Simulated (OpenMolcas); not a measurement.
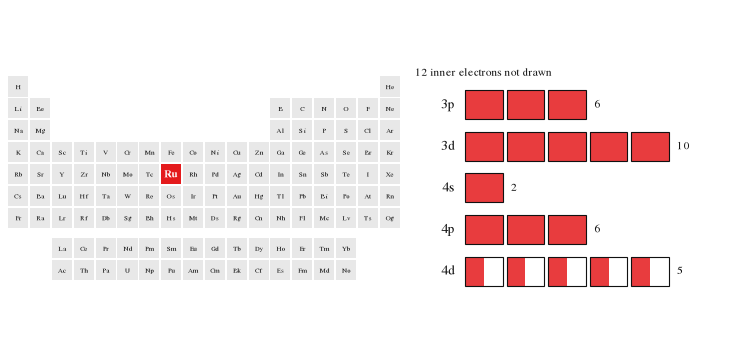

**Figure 1.** Left, the place of ruthenium in the periodic table; right, the outer shells of the leading configuration of the lowest level: a box for each of the 2l + 1 orbitals, shaded by the share of the shell that is filled, with the electron count at the right.

Ru³⁺ complex: multiconfigurational calculation

Ru³⁺ with 6 ligands (F; octahedron, 2.12 Å), neutralised by 6 outer point charges of +0.5 e, whose field is part of the energies. Computed at this level: state-averaged SS-CASPT2, IPEA shift 0.25, imaginary shift 0.2 hartree, closed shells 4s 4p of the metal and the valence shells of the ligands correlated, active space 5 electrons in the shell 4d, basis ANO-RCC-VDZP on the metal and ANO-RCC-VDZP on the ligands, DKH2 scalar Hamiltonian, spin-orbit coupling by RASSI with atomic mean-field integrals (OpenMolcas).

## Input
```
&GATEWAY
Coord
7

Ru 0.0 0.0 0.0
F 2.120000 0.000000 0.000000
F 0.000000 2.120000 0.000000
F -2.120000 0.000000 0.000000
F 0.000000 -2.120000 0.000000
F 0.000000 0.000000 2.120000
F 0.000000 0.000000 -2.120000
Basis=Ru.ANO-RCC-VDZP,F.ANO-RCC-VDZP
Group=XYZ
NoMove
AngMom=0.0 0.0 0.0
AMFI
RICD
XField
3 Angstrom 0
4.720000 0.000000 0.000000 0.500000
0.000000 4.720000 0.000000 0.500000
0.000000 0.000000 4.720000 0.500000
&SEWARD
&RASSCF
FileOrb=start.orb
Symmetry=1
Spin=6
nActEl=5 0 0
Inactive=24 24
Ras2=5 0
CIRoot=1 1 1
SDav=1
CIMx=300
Iter=150 100
PrWF=0.3
OrbListing=Nothing
MaxOrb=0
LevShft=1.0
>>> COPY $Project.JobIph JOB001
&RASSCF
FileOrb=start.orb
Symmetry=1
Spin=4
nActEl=5 0 0
Inactive=24 24
Ras2=5 0
CIRoot=24 24 1
SDav=24
CIMx=300
Iter=150 100
PrWF=0.3
OrbListing=Nothing
MaxOrb=0
LevShft=1.0
>>> COPY $Project.JobIph JOB002
&RASSCF
FileOrb=start.orb
Symmetry=1
Spin=2
nActEl=5 0 0
Inactive=24 24
Ras2=5 0
CIRoot=75 75 1
SDav=75
CIMx=300
Iter=150 100
PrWF=0.3
OrbListing=Nothing
MaxOrb=0
LevShft=1.0
>>> COPY $Project.JobIph JOB003
&RASSI
NrOfJobIphs=3 1 24 75
1
1 2 3 4 5 6 7 8 9 10 11 12 13 14 15 16 17 18 19 20 21 22 23 24
1 2 3 4 5 6 7 8 9 10 11 12 13 14 15 16 17 18 19 20 21 22 23 24 25 26 27
28 29 30 31 32 33 34 35 36 37 38 39 40 41 42 43 44 45 46 47 48 49 50 51
52 53 54 55 56 57 58 59 60 61 62 63 64 65 66 67 68 69 70 71 72 73 74 75
IphNames
JOB001
JOB002
JOB003
EJob
SpinOrbit
DIPRint=1.0
SOCoupling=1000.0
Subsets=2
Property=9
'ANGMOM' 1 'ANGMOM' 2 'ANGMOM' 3 'MLTPL  1' 1 'MLTPL  1' 2 'MLTPL  1' 3
'AMFI' 1 'AMFI' 2 'AMFI' 3
SOProperty=3
'ANGMOM' 1 'ANGMOM' 2 'ANGMOM' 3
>>> COPY JOB001 $Project.JobIph
&CASPT2
Multistate=1 1
Frozen=11 9
IPEA=0.25
Imaginary=0.2
MaxIter=60
WThr=0.0 0.3 0.05
PrWF=0.5
NoMix
>>> COPY JOB002 $Project.JobIph
&CASPT2
Multistate=24 1 2 3 4 5 6 7 8 9 10 11 12 13 14 15 16 17 18 19 20 21 22
23 24
NoMult
Frozen=11 9
IPEA=0.25
Imaginary=0.2
MaxIter=60
WThr=0.0 0.3 0.05
PrWF=0.5
NoMix
>>> COPY JOB003 $Project.JobIph
&CASPT2
Multistate=75 1 2 3 4 5 6 7 8 9 10 11 12 13 14 15 16 17 18 19 20 21 22
23 24 25 26 27 28 29 30 31 32 33 34 35 36 37 38 39 40 41 42 43 44 45 46
47 48 49 50 51 52 53 54 55 56 57 58 59 60 61 62 63 64 65 66 67 68 69 70
71 72 73 74 75
NoMult
Frozen=11 9
IPEA=0.25
Imaginary=0.2
MaxIter=60
WThr=0.0 0.3 0.05
PrWF=0.5
NoMix
```

The file start.orb holds starting orbitals from an earlier step. A driver script formed the levels outside the program, from RASSI's spin-orbit matrix and the CASPT2 energies (for multi-state variants, the effective Hamiltonian), averaged over the components of each term or state. The log and the time are those of the CASPT2 step.

Launched with:
```bash
OMP_NUM_THREADS=1 MOLCAS_MEM=2457 MOLCAS_PROJECT=a pymolcas a.inp > a.log  # once for each step of the input, in one work folder
```

## Log (extracts)
```
--- CASPT2 ---
Orbital specifications:
      -----------------------

      Symmetry species                           1   2
                                                ag  au
      Frozen orbitals                           11   9
      Inactive orbitals                         13  15
      Active orbitals                            5   0
      Secondary orbitals                        34  40
      Deleted orbitals                           0   0
      Number of basis functions                 63  64
Type of calculation                        SS-CASPT2
      Fock operator                              state-specific
      IPEA shift                                 0.25
      Real shift                                 0.00
      Imaginary shift                            0.20
      The input orbitals will be transformed to quasi-canonical
Reference energy:       -5125.6790044827
      E2 (Non-variational):      -1.6214588397
      Shift correction:          -0.0051718029
      E2 (Variational):          -1.6266306426
      Total energy:           -5127.3056351253
      Residual norm:              0.0000001627
      Reference weight:           0.70694
      Contributions to the CASPT2 correlation energy
      Active & Virtual Only:         -0.0521191373
      One Inactive Excited:          -0.1949410058
      Two Inactive Excited:          -1.3743986966
::    CASPT2 Root  1     Total energy:  -5127.30563513
--- CASPT2 ---
Orbital specifications:
      -----------------------

      Symmetry species                           1   2
                                                ag  au
      Frozen orbitals                           11   9
      Inactive orbitals                         13  15
      Active orbitals                            5   0
      Secondary orbitals                        34  40
      Deleted orbitals                           0   0
      Number of basis functions                 63  64
Type of calculation                        SS-CASPT2
      Fock operator                              state-specific
      IPEA shift                                 0.25
      Real shift                                 0.00
      Imaginary shift                            0.20
      The input orbitals will be transformed to quasi-canonical
Reference energy:       -5125.6268472309
      E2 (Non-variational):      -1.6474311147
      Shift correction:          -0.0054026597
      E2 (Variational):          -1.6528337744
      Total energy:           -5127.2796810053
      Residual norm:              0.0000002772
      Reference weight:           0.70202
      Contributions to the CASPT2 correlation energy
      Active & Virtual Only:         -0.0577181625
      One Inactive Excited:          -0.1966194451
      Two Inactive Excited:          -1.3930935071
Reference energy:       -5125.6268472308
      E2 (Non-variational):      -1.6478887190
      Shift correction:          -0.0054184721
      E2 (Variational):          -1.6533071910
      Total energy:           -5127.2801544219
      Residual norm:              0.0000002732
      Reference weight:           0.70183
      Contributions to the CASPT2 correlation energy
      Active & Virtual Only:         -0.0578533627
      One Inactive Excited:          -0.1967867134
      Two Inactive Excited:          -1.3932486428
::    CASPT2 Root  1     Total energy:  -5127.27968101
::    CASPT2 Root  2     Total energy:  -5127.28015442
::    CASPT2 Root  3     Total energy:  -5127.28015869
::    CASPT2 Root  4     Total energy:  -5127.25990515
::    CASPT2 Root  5     Total energy:  -5127.25988244
::    CASPT2 Root  6     Total energy:  -5127.25991488
::    CASPT2 Root  7     Total energy:  -5127.21544965
::    CASPT2 Root  8     Total energy:  -5127.21523217
::    CASPT2 Root  9     Total energy:  -5127.21535471
::    CASPT2 Root 10     Total energy:  -5127.20544274
::    CASPT2 Root 11     Total energy:  -5127.20546585
::    CASPT2 Root 12     Total energy:  -5127.20537349
::    CASPT2 Root 13     Total energy:  -5127.19709428
::    CASPT2 Root 14     Total energy:  -5127.19716730
::    CASPT2 Root 15     Total energy:  -5127.16193386
::    CASPT2 Root 16     Total energy:  -5127.16195833
::    CASPT2 Root 17     Total energy:  -5127.16195334
::    CASPT2 Root 18     Total energy:  -5127.16136952
::    CASPT2 Root 19     Total energy:  -5127.11097465
::    CASPT2 Root 20     Total energy:  -5127.11098254
::    CASPT2 Root 21     Total energy:  -5127.11097427
::    CASPT2 Root 22     Total energy:  -5127.08509675
::    CASPT2 Root 23     Total energy:  -5127.08509939
::    CASPT2 Root 24     Total energy:  -5127.08509240
--- CASPT2 ---
Orbital specifications:
      -----------------------

      Symmetry species                           1   2
                                                ag  au
      Frozen orbitals                           11   9
      Inactive orbitals                         13  15
      Active orbitals                            5   0
      Secondary orbitals                        34  40
      Deleted orbitals                           0   0
      Number of basis functions                 63  64
Type of calculation                        SS-CASPT2
      Fock operator                              state-specific
      IPEA shift                                 0.25
      Real shift                                 0.00
      Imaginary shift                            0.20
      The input orbitals will be transformed to quasi-canonical
Reference energy:       -5125.6307970687
      E2 (Non-variational):      -1.6649817146
      Shift correction:          -0.0055236968
      E2 (Variational):          -1.6705054114
      Total energy:           -5127.3013024801
      Residual norm:              0.0000001677
      Reference weight:           0.69889
      Contributions to the CASPT2 correlation energy
      Active & Virtual Only:         -0.0597612998
      One Inactive Excited:          -0.1959301728
      Two Inactive Excited:          -1.4092902421
Reference energy:       -5125.6307970683
      E2 (Non-variational):      -1.6649824175
      Shift correction:          -0.0055238316
      E2 (Variational):          -1.6705062491
      Total energy:           -5127.3013033174
      Residual norm:              0.0000001684
      Reference weight:           0.69890
      Contributions to the CASPT2 correlation energy
      Active & Virtual Only:         -0.0597603497
      One Inactive Excited:          -0.1959314821
      Two Inactive Excited:          -1.4092905857
::    CASPT2 Root  1     Total energy:  -5127.30130248
::    CASPT2 Root  2     Total energy:  -5127.30130332
::    CASPT2 Root  3     Total energy:  -5127.30130328
::    CASPT2 Root  4     Total energy:  -5127.23836387
::    CASPT2 Root  5     Total energy:  -5127.23835980
::    CASPT2 Root  6     Total energy:  -5127.23833539
::    CASPT2 Root  7     Total energy:  -5127.24130494
::    CASPT2 Root  8     Total energy:  -5127.23037554
::    CASPT2 Root  9     Total energy:  -5127.23032016
::    CASPT2 Root 10     Total energy:  -5127.23050593
::    CASPT2 Root 11     Total energy:  -5127.22558552
::    CASPT2 Root 12     Total energy:  -5127.22534232
::    CASPT2 Root 13     Total energy:  -5127.20785145
::    CASPT2 Root 14     Total energy:  -5127.20785848
::    CASPT2 Root 15     Total energy:  -5127.20798300
::    CASPT2 Root 16     Total energy:  -5127.18580809
::    CASPT2 Root 17     Total energy:  -5127.19685819
::    CASPT2 Root 18     Total energy:  -5127.19694876
::    CASPT2 Root 19     Total energy:  -5127.19687110
::    CASPT2 Root 20     Total energy:  -5127.18097098
::    CASPT2 Root 21     Total energy:  -5127.18076015
::    CASPT2 Root 22     Total energy:  -5127.17177846
::    CASPT2 Root 23     Total energy:  -5127.17169532
::    CASPT2 Root 24     Total energy:  -5127.17176875
::    CASPT2 Root 25     Total energy:  -5127.17832642
::    CASPT2 Root 26     Total energy:  -5127.15589656
::    CASPT2 Root 27     Total energy:  -5127.15595506
::    CASPT2 Root 28     Total energy:  -5127.15145118
::    CASPT2 Root 29     Total energy:  -5127.15134162
::    CASPT2 Root 30     Total energy:  -5127.15142678
```

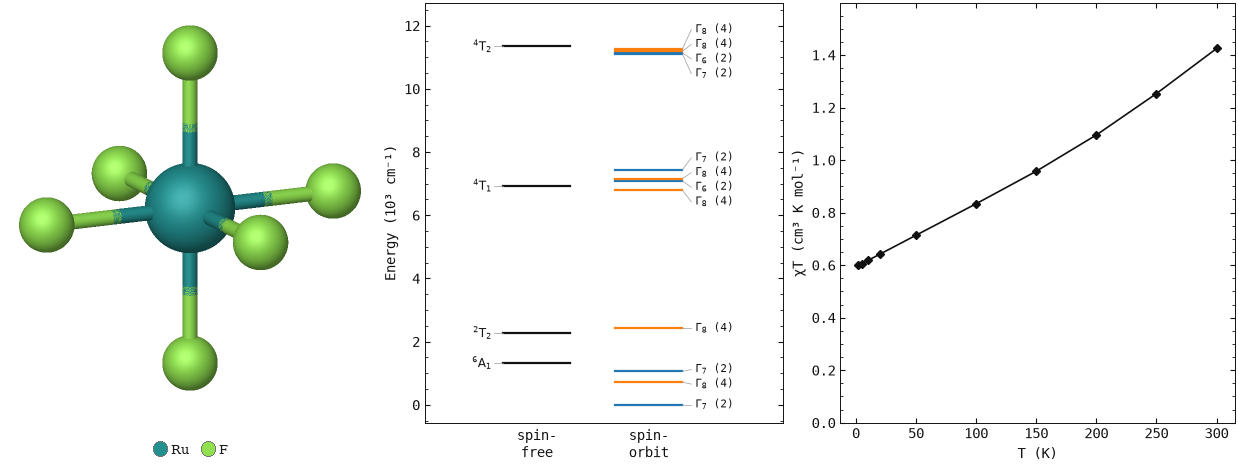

**Figure 2.** Ru³⁺ (4d⁵) with 6 ligands, F⁻, at 2.12 Å (arrangement: octahedron, Oh), neutralised by outer point charges of +0.5 e, and its levels and susceptibility. Labels give the representation in O, Td, D4 or D3 as the site allows (double group for half-integer spin) where it could be assigned and, in brackets, the degeneracy; spin-free states, where drawn, share the zero of the spin-orbit levels. Powder susceptibility by Van Vleck's formula. The ground level is Γ₇, a Kramers doublet, 68 % from states of spin multiplicity 2. Its principal g values are 2.52, 2.52 and 2.52, isotropic. The next level lies at 719 cm⁻¹ (Γ₈). The lowest spin-free state is ⁶A₁. χT is 0.599 cm³ K mol⁻¹ at 2 K and 1.42 at 300 K, an effective moment of 3.38 μB.

## Key numbers

```tsv
quantity	value
outcome	converged
energy of the lowest spin-free term	−5127.30564 hartree
energy of the lowest spin-orbit level	−5127.31159 hartree
CASPT2 correlation energy	−1.6266 hartree
largest spread among components of a term	104.8 cm⁻¹
lowest reference weight	0.693
hardware	1 thread of Arm Neoverse V2, 24 GiB of memory available, shared host
wall time	2.8 min
peak memory	0.38 GiB
```

## Notes

The components of ⁴T1, which symmetry makes degenerate, are split by 105 cm⁻¹ in CASPT2, and those of 2 more by over 50 cm⁻¹. This is an artefact; the levels of such states rest on averages and are uncertain by about as much. Limits: small active space favours high spin, ground spin may be wrong; distances are set from ionic radii, not optimised.
